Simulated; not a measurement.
Molecular dynamics, with input and output: CH$_{6}$OSi (part 1 of 4)

System: CH$_{6}$OSi.
Method: RKS PBE/cc-pVDZ.

It belongs to a series of runs on one base structure; here: dynamics from the highest image of the converged band. Figures and captions count atoms from 1; the log counts them from 0 in places.

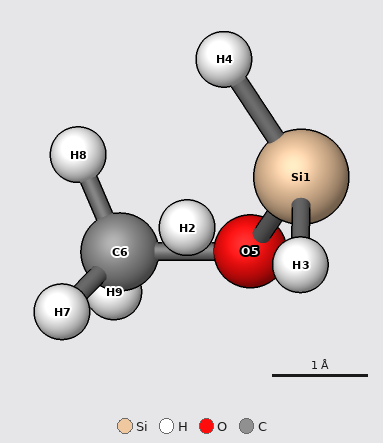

*The input geometry (ball-and-stick view, seen at a tilt; atoms are numbered from 1 in the order of the input).*

Bond lengths as drawn: C–H 1.11 Å, C–O 1.43 Å, H–Si 1.52 to 1.54 Å and O–Si 1.71 Å.

## Input
```yaml
crystal:
  periodic: [false, false, false]
  atoms:
    - { symbol: Si, position_ang: [0.23437, -0.104283, -0.472671] }
    - { symbol: H, position_ang: [0.363821, 0.069562, 1.236589] }
    - { symbol: H, position_ang: [1.399503, 0.046708, 0.51953] }
    - { symbol: H, position_ang: [-0.848356, 0.887045, -0.092537] }
    - { symbol: O, position_ang: [-0.345187, -1.70535, -0.564043] }
    - { symbol: C, position_ang: [-1.394303, -2.181606, 0.278663] }
    - { symbol: H, position_ang: [-1.051781, -2.270786, 1.335334] }
    - { symbol: H, position_ang: [-2.285403, -1.513327, 0.260222] }
    - { symbol: H, position_ang: [-1.698863, -3.184162, -0.08649] }
basis:
  gaussian: { orbitals: cc-pVDZ }
hamiltonian:
  xc: pbe
md:
  timestep: 0.5
  n_steps: 200
  ensemble: nve
  temperature: 100.0
  initial_velocities: maxwell_boltzmann
  seed: 9013
```

Launched with:
```bash
dft run input.yaml --threads 1 --pin off --max-ram 2048MiB --backend cpu --events-out ev --progress --plain --runs-dir out
```

## Log
```
Engine: dft, x86_64-unknown-linux-gnu
Functional definition: PBE
  parameter kappa = 0.804
  parameter beta = 0.06672455060314922
  exchange = pbe_x(kappa = kappa, mu = beta*pi^2/3)
  correlation = pbe_c(beta = beta)
901 factors; their error is unknown
mean field evaluation 1: about -11043.6402 eV, gradient 5.0e1 eV
mean field evaluation 2: about -11007.1774 eV, gradient 1.3e2 eV
mean field evaluation 4: about -11048.7287 eV, gradient 1.3e1 eV
mean field evaluation 8: about -11049.1981 eV, gradient 2.3e-1 eV
mean field evaluation 16: about -11049.1689 eV, gradient 2.1e-4 eV
mean field -11049.16893577 eV, -406.0494689938 hartree, gradient 6.5e-6 eV, S^2 0.000000; 0 other end points of the search recorded, 0 dependent functions left out
the calculation of the forces begins
reference -11049.16896819 eV, -406.0494701854 hartree; 17, 17 occupied and 59, 59 virtual orbitals, 901 factors
md step     0: t =     0.00 fs  T =   100.0 K  F+E_penalty+E_count = -11049.16893577 eV  E_kin = 0.090482 eV  conserved = -11049.07845377 eV  (28 SCF iters)
these checks for a lower state are left out or cut short: starts, cluster_reference, orbital_swaps, neighbouring_geometries, increment
901 factors; their error is unknown
mean field -11049.16521752 eV, -406.0493323507 hartree, gradient 1.3e-5 eV, S^2 0.000000; 0 other end points of the search recorded, 0 dependent functions left out
the calculation of the forces begins
reference -11049.16524994 eV, -406.0493335419 hartree; 17, 17 occupied and 59, 59 virtual orbitals, 901 factors
md step     1: t =     0.50 fs  T =    95.9 K  F+E_penalty+E_count = -11049.16521752 eV  E_kin = 0.086791 eV  conserved = -11049.07842616 eV  (31 SCF iters)
[... from here on the SCF iterations and repeated set-up lines of each step are left out, up to the last step ...]
md step     2: t =     1.00 fs  T =    84.7 K  F+E_penalty+E_count = -11049.15490536 eV  E_kin = 0.076659 eV  conserved = -11049.07824682 eV  (32 SCF iters)
md step     3: t =     1.50 fs  T =    69.6 K  F+E_penalty+E_count = -11049.14097806 eV  E_kin = 0.063019 eV  conserved = -11049.07795893 eV  (32 SCF iters)
md step     4: t =     2.00 fs  T =    55.7 K  F+E_penalty+E_count = -11049.12802268 eV  E_kin = 0.050355 eV  conserved = -11049.07766765 eV  (32 SCF iters)
md step     5: t =     2.50 fs  T =    47.6 K  F+E_penalty+E_count = -11049.12060095 eV  E_kin = 0.043104 eV  conserved = -11049.07749668 eV  (32 SCF iters)
md step     6: t =     3.00 fs  T =    48.5 K  F+E_penalty+E_count = -11049.12137755 eV  E_kin = 0.043860 eV  conserved = -11049.07751789 eV  (25 SCF iters)
md step     7: t =     3.50 fs  T =    57.8 K  F+E_penalty+E_count = -11049.13004273 eV  E_kin = 0.052336 eV  conserved = -11049.07770667 eV  (32 SCF iters)
md step     8: t =     4.00 fs  T =    72.6 K  F+E_penalty+E_count = -11049.14367519 eV  E_kin = 0.065714 eV  conserved = -11049.07796139 eV  (30 SCF iters)
md step     9: t =     4.50 fs  T =    88.5 K  F+E_penalty+E_count = -11049.15826693 eV  E_kin = 0.080098 eV  conserved = -11049.07816848 eV  (31 SCF iters)
md step    10: t =     5.00 fs  T =   101.9 K  F+E_penalty+E_count = -11049.17046425 eV  E_kin = 0.092205 eV  conserved = -11049.07825932 eV  (32 SCF iters)
md step    11: t =     5.50 fs  T =   111.0 K  F+E_penalty+E_count = -11049.17866921 eV  E_kin = 0.100444 eV  conserved = -11049.07822563 eV  (30 SCF iters)
md step    12: t =     6.00 fs  T =   116.2 K  F+E_penalty+E_count = -11049.18323331 eV  E_kin = 0.105132 eV  conserved = -11049.07810105 eV  (30 SCF iters)
md step    13: t =     6.50 fs  T =   119.4 K  F+E_penalty+E_count = -11049.18598597 eV  E_kin = 0.108052 eV  conserved = -11049.07793375 eV  (30 SCF iters)
md step    14: t =     7.00 fs  T =   123.5 K  F+E_penalty+E_count = -11049.18949966 eV  E_kin = 0.111732 eV  conserved = -11049.07776766 eV  (30 SCF iters)
md step    15: t =     7.50 fs  T =   131.2 K  F+E_penalty+E_count = -11049.19639092 eV  E_kin = 0.118756 eV  conserved = -11049.07763480 eV  (29 SCF iters)
md step    16: t =     8.00 fs  T =   145.0 K  F+E_penalty+E_count = -11049.20879125 eV  E_kin = 0.131236 eV  conserved = -11049.07755516 eV  (30 SCF iters)
md step    17: t =     8.50 fs  T =   166.3 K  F+E_penalty+E_count = -11049.22800949 eV  E_kin = 0.150471 eV  conserved = -11049.07753854 eV  (29 SCF iters)
md step    18: t =     9.00 fs  T =   195.4 K  F+E_penalty+E_count = -11049.25436784 eV  E_kin = 0.176783 eV  conserved = -11049.07758531 eV  (28 SCF iters)
md step    19: t =     9.50 fs  T =   231.6 K  F+E_penalty+E_count = -11049.28720270 eV  E_kin = 0.209518 eV  conserved = -11049.07768511 eV  (30 SCF iters)
md step    20: t =    10.00 fs  T =   273.2 K  F+E_penalty+E_count = -11049.32504761 eV  E_kin = 0.247233 eV  conserved = -11049.07781433 eV  (31 SCF iters)
md step    21: t =    10.50 fs  T =   318.4 K  F+E_penalty+E_count = -11049.36603189 eV  E_kin = 0.288098 eV  conserved = -11049.07793426 eV  (31 SCF iters)
md step    22: t =    11.00 fs  T =   365.3 K  F+E_penalty+E_count = -11049.40850993 eV  E_kin = 0.330516 eV  conserved = -11049.07799441 eV  (30 SCF iters)
md step    23: t =    11.50 fs  T =   413.2 K  F+E_penalty+E_count = -11049.45185058 eV  E_kin = 0.373904 eV  conserved = -11049.07794622 eV  (30 SCF iters)
md step    24: t =    12.00 fs  T =   463.5 K  F+E_penalty+E_count = -11049.49715882 eV  E_kin = 0.419390 eV  conserved = -11049.07776893 eV  (28 SCF iters)
md step    25: t =    12.50 fs  T =   519.5 K  F+E_penalty+E_count = -11049.54753693 eV  E_kin = 0.470040 eV  conserved = -11049.07749704 eV  (28 SCF iters)
md step    26: t =    13.00 fs  T =   586.0 K  F+E_penalty+E_count = -11049.60749458 eV  E_kin = 0.530268 eV  conserved = -11049.07722612 eV  (28 SCF iters)
md step    27: t =    13.50 fs  T =   668.0 K  F+E_penalty+E_count = -11049.68146108 eV  E_kin = 0.604385 eV  conserved = -11049.07707645 eV  (28 SCF iters)
md step    28: t =    14.00 fs  T =   767.9 K  F+E_penalty+E_count = -11049.77196799 eV  E_kin = 0.694842 eV  conserved = -11049.07712627 eV  (28 SCF iters)
md step    29: t =    14.50 fs  T =   885.4 K  F+E_penalty+E_count = -11049.87848677 eV  E_kin = 0.801124 eV  conserved = -11049.07736323 eV  (28 SCF iters)
md step    30: t =    15.00 fs  T =  1016.7 K  F+E_penalty+E_count = -11049.99762169 eV  E_kin = 0.919925 eV  conserved = -11049.07769681 eV  (28 SCF iters)
md step    31: t =    15.50 fs  T =  1156.5 K  F+E_penalty+E_count = -11050.12448157 eV  E_kin = 1.046462 eV  conserved = -11049.07802003 eV  (27 SCF iters)
md step    32: t =    16.00 fs  T =  1299.8 K  F+E_penalty+E_count = -11050.25433281 eV  E_kin = 1.176065 eV  conserved = -11049.07826776 eV  (28 SCF iters)
md step    33: t =    16.50 fs  T =  1442.5 K  F+E_penalty+E_count = -11050.38365054 eV  E_kin = 1.305213 eV  conserved = -11049.07843746 eV  (28 SCF iters)
md step    34: t =    17.00 fs  T =  1582.3 K  F+E_penalty+E_count = -11050.51024723 eV  E_kin = 1.431680 eV  conserved = -11049.07856700 eV  (28 SCF iters)
md step    35: t =    17.50 fs  T =  1717.5 K  F+E_penalty+E_count = -11050.63274710 eV  E_kin = 1.554044 eV  conserved = -11049.07870349 eV  (28 SCF iters)
md step    36: t =    18.00 fs  T =  1846.8 K  F+E_penalty+E_count = -11050.74986424 eV  E_kin = 1.670983 eV  conserved = -11049.07888141 eV  (27 SCF iters)
md step    37: t =    18.50 fs  T =  1968.0 K  F+E_penalty+E_count = -11050.85983607 eV  E_kin = 1.780725 eV  conserved = -11049.07911142 eV  (28 SCF iters)
md step    38: t =    19.00 fs  T =  2078.6 K  F+E_penalty+E_count = -11050.96018594 eV  E_kin = 1.880802 eV  conserved = -11049.07938395 eV  (28 SCF iters)
md step    39: t =    19.50 fs  T =  2175.1 K  F+E_penalty+E_count = -11051.04779598 eV  E_kin = 1.968118 eV  conserved = -11049.07967775 eV  (26 SCF iters)
md step    40: t =    20.00 fs  T =  2253.7 K  F+E_penalty+E_count = -11051.11918338 eV  E_kin = 2.039219 eV  conserved = -11049.07996459 eV  (27 SCF iters)
md step    41: t =    20.50 fs  T =  2310.6 K  F+E_penalty+E_count = -11051.17088702 eV  E_kin = 2.090669 eV  conserved = -11049.08021826 eV  (28 SCF iters)
md step    42: t =    21.00 fs  T =  2342.4 K  F+E_penalty+E_count = -11051.19986729 eV  E_kin = 2.119455 eV  conserved = -11049.08041236 eV  (27 SCF iters)
md step    43: t =    21.50 fs  T =  2346.8 K  F+E_penalty+E_count = -11051.20392203 eV  E_kin = 2.123403 eV  conserved = -11049.08051923 eV  (28 SCF iters)
md step    44: t =    22.00 fs  T =  2322.7 K  F+E_penalty+E_count = -11051.18213484 eV  E_kin = 2.101626 eV  conserved = -11049.08050929 eV  (27 SCF iters)
md step    45: t =    22.50 fs  T =  2271.2 K  F+E_penalty+E_count = -11051.13534247 eV  E_kin = 2.054985 eV  conserved = -11049.08035791 eV  (28 SCF iters)
md step    46: t =    23.00 fs  T =  2195.4 K  F+E_penalty+E_count = -11051.06650218 eV  E_kin = 1.986438 eV  conserved = -11049.08006398 eV  (27 SCF iters)
md step    47: t =    23.50 fs  T =  2101.0 K  F+E_penalty+E_count = -11050.98065940 eV  E_kin = 1.900984 eV  conserved = -11049.07967518 eV  (27 SCF iters)
md step    48: t =    24.00 fs  T =  1994.7 K  F+E_penalty+E_count = -11050.88417305 eV  E_kin = 1.804882 eV  conserved = -11049.07929109 eV  (28 SCF iters)
md step    49: t =    24.50 fs  T =  1883.4 K  F+E_penalty+E_count = -11050.78317792 eV  E_kin = 1.704150 eV  conserved = -11049.07902823 eV  (27 SCF iters)
md step    50: t =    25.00 fs  T =  1771.5 K  F+E_penalty+E_count = -11050.68183682 eV  E_kin = 1.602882 eV  conserved = -11049.07895459 eV  (28 SCF iters)
md step    51: t =    25.50 fs  T =  1660.3 K  F+E_penalty+E_count = -11050.58134444 eV  E_kin = 1.502302 eV  conserved = -11049.07904291 eV  (28 SCF iters)
md step    52: t =    26.00 fs  T =  1548.6 K  F+E_penalty+E_count = -11050.48034994 eV  E_kin = 1.401163 eV  conserved = -11049.07918708 eV  (28 SCF iters)
md step    53: t =    26.50 fs  T =  1433.8 K  F+E_penalty+E_count = -11050.37656392 eV  E_kin = 1.297297 eV  conserved = -11049.07926725 eV  (28 SCF iters)
md step    54: t =    27.00 fs  T =  1314.5 K  F+E_penalty+E_count = -11050.26859494 eV  E_kin = 1.189383 eV  conserved = -11049.07921227 eV  (28 SCF iters)
md step    55: t =    27.50 fs  T =  1191.5 K  F+E_penalty+E_count = -11050.15708966 eV  E_kin = 1.078071 eV  conserved = -11049.07901878 eV  (27 SCF iters)
md step    56: t =    28.00 fs  T =  1067.8 K  F+E_penalty+E_count = -11050.04485440 eV  E_kin = 0.966122 eV  conserved = -11049.07873224 eV  (27 SCF iters)
md step    57: t =    28.50 fs  T =   948.0 K  F+E_penalty+E_count = -11049.93620851 eV  E_kin = 0.857793 eV  conserved = -11049.07841571 eV  (27 SCF iters)
md step    58: t =    29.00 fs  T =   837.6 K  F+E_penalty+E_count = -11049.83603213 eV  E_kin = 0.757906 eV  conserved = -11049.07812569 eV  (27 SCF iters)
md step    59: t =    29.50 fs  T =   741.6 K  F+E_penalty+E_count = -11049.74888428 eV  E_kin = 0.670983 eV  conserved = -11049.07790082 eV  (26 SCF iters)
md step    60: t =    30.00 fs  T =   663.8 K  F+E_penalty+E_count = -11049.67838328 eV  E_kin = 0.600624 eV  conserved = -11049.07775903 eV  (27 SCF iters)
md step    61: t =    30.50 fs  T =   607.0 K  F+E_penalty+E_count = -11049.62690621 eV  E_kin = 0.549206 eV  conserved = -11049.07770014 eV  (27 SCF iters)
md step    62: t =    31.00 fs  T =   572.4 K  F+E_penalty+E_count = -11049.59558772 eV  E_kin = 0.517881 eV  conserved = -11049.07770704 eV  (29 SCF iters)
md step    63: t =    31.50 fs  T =   560.1 K  F+E_penalty+E_count = -11049.58457687 eV  E_kin = 0.506826 eV  conserved = -11049.07775058 eV  (28 SCF iters)
md step    64: t =    32.00 fs  T =   569.9 K  F+E_penalty+E_count = -11049.59347894 eV  E_kin = 0.515683 eV  conserved = -11049.07779605 eV  (28 SCF iters)
md step    65: t =    32.50 fs  T =   601.3 K  F+E_penalty+E_count = -11049.62188018 eV  E_kin = 0.544069 eV  conserved = -11049.07781088 eV  (28 SCF iters)
md step    66: t =    33.00 fs  T =   654.3 K  F+E_penalty+E_count = -11049.66982006 eV  E_kin = 0.592043 eV  conserved = -11049.07777735 eV  (28 SCF iters)
md step    67: t =    33.50 fs  T =   729.8 K  F+E_penalty+E_count = -11049.73802603 eV  E_kin = 0.660320 eV  conserved = -11049.07770586 eV  (28 SCF iters)
md step    68: t =    34.00 fs  T =   829.0 K  F+E_penalty+E_count = -11049.82770472 eV  E_kin = 0.750060 eV  conserved = -11049.07764506 eV  (27 SCF iters)
md step    69: t =    34.50 fs  T =   952.7 K  F+E_penalty+E_count = -11049.93974331 eV  E_kin = 0.862061 eV  conserved = -11049.07768255 eV  (27 SCF iters)
md step    70: t =    35.00 fs  T =  1100.2 K  F+E_penalty+E_count = -11050.07336630 eV  E_kin = 0.995450 eV  conserved = -11049.07791612 eV  (27 SCF iters)
md step    71: t =    35.50 fs  T =  1266.8 K  F+E_penalty+E_count = -11050.22466262 eV  E_kin = 1.146255 eV  conserved = -11049.07840760 eV  (27 SCF iters)
md step    72: t =    36.00 fs  T =  1444.0 K  F+E_penalty+E_count = -11050.38570407 eV  E_kin = 1.306572 eV  conserved = -11049.07913223 eV  (27 SCF iters)
md step    73: t =    36.50 fs  T =  1619.1 K  F+E_penalty+E_count = -11050.54498934 eV  E_kin = 1.465026 eV  conserved = -11049.07996366 eV  (27 SCF iters)
md step    74: t =    37.00 fs  T =  1777.9 K  F+E_penalty+E_count = -11050.68940727 eV  E_kin = 1.608692 eV  conserved = -11049.08071570 eV  (27 SCF iters)
md step    75: t =    37.50 fs  T =  1907.4 K  F+E_penalty+E_count = -11050.80706883 eV  E_kin = 1.725845 eV  conserved = -11049.08122371 eV  (28 SCF iters)
md step    76: t =    38.00 fs  T =  1998.6 K  F+E_penalty+E_count = -11050.88981837 eV  E_kin = 1.808410 eV  conserved = -11049.08140857 eV  (27 SCF iters)
md step    77: t =    38.50 fs  T =  2048.1 K  F+E_penalty+E_count = -11050.93447041 eV  E_kin = 1.853179 eV  conserved = -11049.08129097 eV  (28 SCF iters)
md step    78: t =    39.00 fs  T =  2057.4 K  F+E_penalty+E_count = -11050.94256221 eV  E_kin = 1.861608 eV  conserved = -11049.08095456 eV  (27 SCF iters)
md step    79: t =    39.50 fs  T =  2032.0 K  F+E_penalty+E_count = -11050.91911083 eV  E_kin = 1.838609 eV  conserved = -11049.08050196 eV  (28 SCF iters)
md step    80: t =    40.00 fs  T =  1979.4 K  F+E_penalty+E_count = -11050.87104866 eV  E_kin = 1.791029 eV  conserved = -11049.08002002 eV  (28 SCF iters)
md step    81: t =    40.50 fs  T =  1907.9 K  F+E_penalty+E_count = -11050.80584431 eV  E_kin = 1.726273 eV  conserved = -11049.07957142 eV  (27 SCF iters)
md step    82: t =    41.00 fs  T =  1825.0 K  F+E_penalty+E_count = -11050.73050107 eV  E_kin = 1.651308 eV  conserved = -11049.07919281 eV  (28 SCF iters)
md step    83: t =    41.50 fs  T =  1737.4 K  F+E_penalty+E_count = -11050.65093823 eV  E_kin = 1.572034 eV  conserved = -11049.07890376 eV  (27 SCF iters)
md step    84: t =    42.00 fs  T =  1650.0 K  F+E_penalty+E_count = -11050.57166227 eV  E_kin = 1.492952 eV  conserved = -11049.07871042 eV  (27 SCF iters)
md step    85: t =    42.50 fs  T =  1566.1 K  F+E_penalty+E_count = -11050.49566641 eV  E_kin = 1.417059 eV  conserved = -11049.07860742 eV  (27 SCF iters)
md step    86: t =    43.00 fs  T =  1487.5 K  F+E_penalty+E_count = -11050.42452738 eV  E_kin = 1.345951 eV  conserved = -11049.07857686 eV  (27 SCF iters)
md step    87: t =    43.50 fs  T =  1414.8 K  F+E_penalty+E_count = -11050.35870792 eV  E_kin = 1.280121 eV  conserved = -11049.07858666 eV  (27 SCF iters)
md step    88: t =    44.00 fs  T =  1347.8 K  F+E_penalty+E_count = -11050.29807887 eV  E_kin = 1.219486 eV  conserved = -11049.07859238 eV  (27 SCF iters)
md step    89: t =    44.50 fs  T =  1286.5 K  F+E_penalty+E_count = -11050.24261062 eV  E_kin = 1.164062 eV  conserved = -11049.07854886 eV  (27 SCF iters)
md step    90: t =    45.00 fs  T =  1231.9 K  F+E_penalty+E_count = -11050.19304433 eV  E_kin = 1.114612 eV  conserved = -11049.07843282 eV  (27 SCF iters)
md step    91: t =    45.50 fs  T =  1185.8 K  F+E_penalty+E_count = -11050.15119704 eV  E_kin = 1.072929 eV  conserved = -11049.07826841 eV  (27 SCF iters)
md step    92: t =    46.00 fs  T =  1150.9 K  F+E_penalty+E_count = -11050.11953351 eV  E_kin = 1.041398 eV  conserved = -11049.07813575 eV  (27 SCF iters)
md step    93: t =    46.50 fs  T =  1129.3 K  F+E_penalty+E_count = -11050.09992075 eV  E_kin = 1.021780 eV  conserved = -11049.07814045 eV  (27 SCF iters)
md step    94: t =    47.00 fs  T =  1120.3 K  F+E_penalty+E_count = -11050.09204461 eV  E_kin = 1.013692 eV  conserved = -11049.07835215 eV  (27 SCF iters)
md step    95: t =    47.50 fs  T =  1120.3 K  F+E_penalty+E_count = -11050.09240213 eV  E_kin = 1.013649 eV  conserved = -11049.07875351 eV  (27 SCF iters)
md step    96: t =    48.00 fs  T =  1122.2 K  F+E_penalty+E_count = -11050.09461101 eV  E_kin = 1.015370 eV  conserved = -11049.07924072 eV  (28 SCF iters)
md step    97: t =    48.50 fs  T =  1117.7 K  F+E_penalty+E_count = -11050.09101851 eV  E_kin = 1.011344 eV  conserved = -11049.07967419 eV  (28 SCF iters)
md step    98: t =    49.00 fs  T =  1099.6 K  F+E_penalty+E_count = -11050.07488133 eV  E_kin = 0.994948 eV  conserved = -11049.07993296 eV  (27 SCF iters)
md step    99: t =    49.50 fs  T =  1063.6 K  F+E_penalty+E_count = -11050.04229862 eV  E_kin = 0.962361 eV  conserved = -11049.07993753 eV  (28 SCF iters)
md step   100: t =    50.00 fs  T =  1010.0 K  F+E_penalty+E_count = -11049.99348395 eV  E_kin = 0.913831 eV  conserved = -11049.07965251 eV  (28 SCF iters)
md step   101: t =    50.50 fs  T =   944.1 K  F+E_penalty+E_count = -11049.93331767 eV  E_kin = 0.854236 eV  conserved = -11049.07908204 eV  (28 SCF iters)
md step   102: t =    51.00 fs  T =   876.3 K  F+E_penalty+E_count = -11049.87118111 eV  E_kin = 0.792891 eV  conserved = -11049.07828977 eV  (28 SCF iters)
md step   103: t =    51.50 fs  T =   820.5 K  F+E_penalty+E_count = -11049.81983275 eV  E_kin = 0.742414 eV  conserved = -11049.07741917 eV  (28 SCF iters)
md step   104: t =    52.00 fs  T =   791.7 K  F+E_penalty+E_count = -11049.79306758 eV  E_kin = 0.716378 eV  conserved = -11049.07668914 eV  (28 SCF iters)
md step   105: t =    52.50 fs  T =   802.3 K  F+E_penalty+E_count = -11049.80231082 eV  E_kin = 0.725974 eV  conserved = -11049.07633694 eV  (28 SCF iters)
md step   106: t =    53.00 fs  T =   858.2 K  F+E_penalty+E_count = -11049.85304428 eV  E_kin = 0.776526 eV  conserved = -11049.07651802 eV  (28 SCF iters)
md step   107: t =    53.50 fs  T =   956.3 K  F+E_penalty+E_count = -11049.94251248 eV  E_kin = 0.865287 eV  conserved = -11049.07722564 eV  (28 SCF iters)
```

Timing: the PBE/cc-pVDZ dynamics run behind this (9 atoms in its input) took 4.9 min of wall time on one thread of AMD EPYC 7R43 (Zen 3), with a peak memory of 0.12 GiB. The host was shared, so the time is rough. The program was a development build.
